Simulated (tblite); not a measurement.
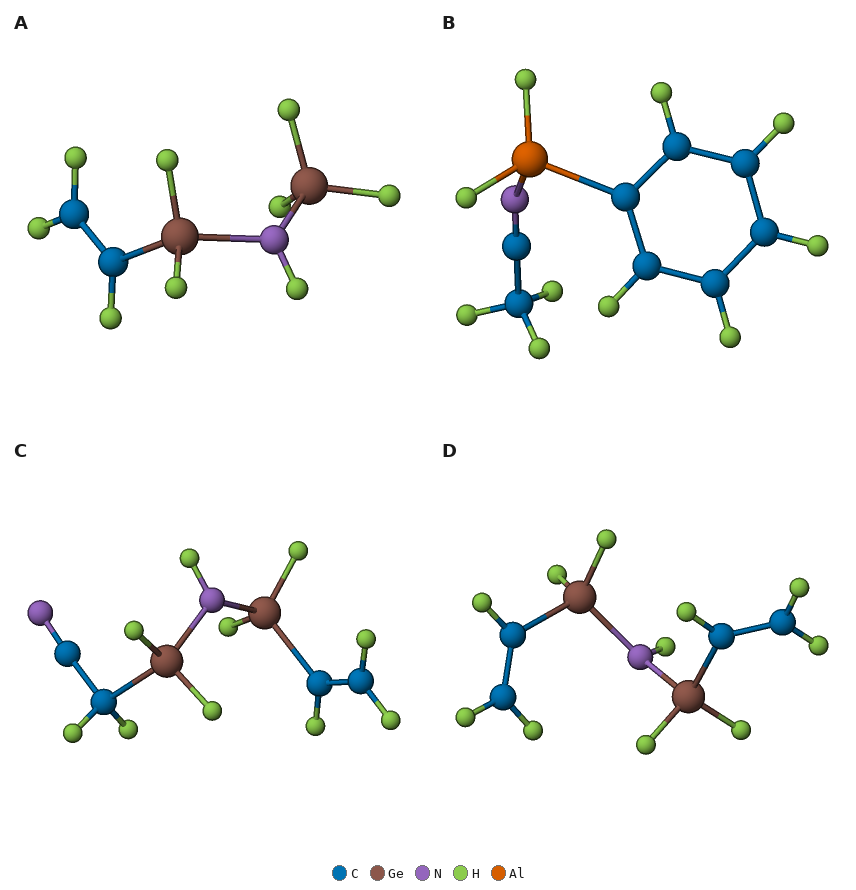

Source: calculation with tblite.

```xyz
18
charge 0, multiplicity 1
C    -3.0589    0.1402   -0.5823
C    -2.0257   -0.6542   -0.8099
Ge   -0.9422   -1.4106    0.6261
N    -0.1201   -0.0083    1.4810
Ge    0.8003    1.3117    0.6516
C     2.4044    0.6242   -0.3489
C     3.1719   -0.1943    0.5315
N     3.7409   -0.8501    1.2777
H    -3.6503    0.5732   -1.3758
H    -3.3554    0.3928    0.4241
H    -1.7545   -0.8957   -1.8308
H     0.0606   -2.3998    0.0653
H    -1.7374   -2.0799    1.7157
H     0.2730   -0.2726    2.3735
H     1.2225    2.2818    1.7218
H    -0.1293    1.9603   -0.3363
H     3.0124    1.4571   -0.7034
H     2.0792    0.0305   -1.2060
```

**Which picture belongs to the input above?**

C. The file holds C4H10Ge2N2, `C=[CH][GeH2][NH][GeH2][CH2]C#N`.

Run times: 4 timed runs behind this (inputs of 14 to 20 atoms) needed 0.41 to 0.98 s of wall time each, on one thread of Arm Neoverse V1. The hosts were shared with other jobs.
